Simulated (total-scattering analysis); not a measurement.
# Liquid CaP₂O₆: partial g(r) and coordination numbers

72 atoms of liquid CaP₂O₆ at 1500 K were simulated by ab initio molecular dynamics, DFT, PBE, plane waves, PAW, Langevin thermostat, no spin, fixed volume, run in the unnamed code. The density is 2.21 g/cm³. All curves are averages over 0.8 ps. That is long enough for bond lengths and angles, too short for slow changes of the network. It starts from the last frame of a classical run.

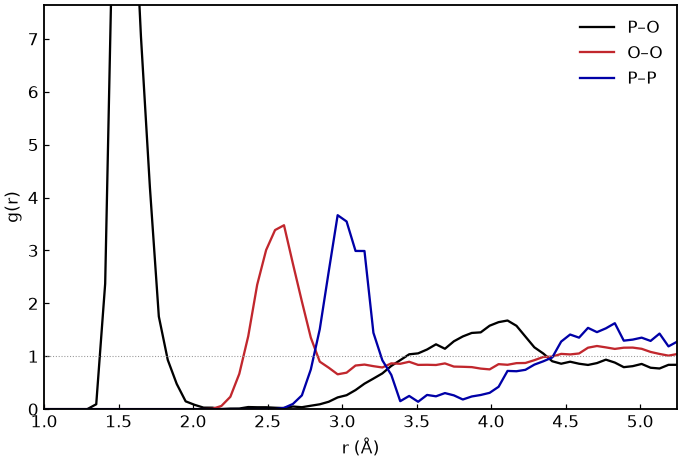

The first peak of P–O runs out of the frame, up to g = 14. The P–O curve has its first peak at 1.52 Å and its first minimum at 2.20 Å. Counting up to there gives 3.95 O atoms around each P. The count from the other side follows from the composition: 3.95 × 0.222/0.667 = 1.32 P around each O. Between this shell and the next g(r) falls nearly to zero, so the count doesn't depend on the exact end. Pairs with Ca aren't drawn. O–O and P–P pairs mostly aren't bonded: their first peaks are distances between second neighbours. Where g is still large at the end of a shell, the count depends much on where that end is set.

| pair a–b | first peak (Å) | end of the first shell (Å) | g there | b around a | a around b |
| --- | --- | --- | --- | --- | --- |
| P–O | 1.52 | 2.20 | 0.01 | 3.95 | 1.32 |
| O–O | 2.58 | 3.00 | 0.73 | 4.65 | 4.65 |
| P–P | 2.99 | 3.50 | 0.19 | 1.92 | 1.92 |

Cost of the run (unnamed code, dynamics of 672 steps, PBE, CaP2O6, 72 atoms, k-mesh 1×1×1, cutoff 420 eV): 89 min of wall time on 4 threads of Arm Neoverse V1, shared host.
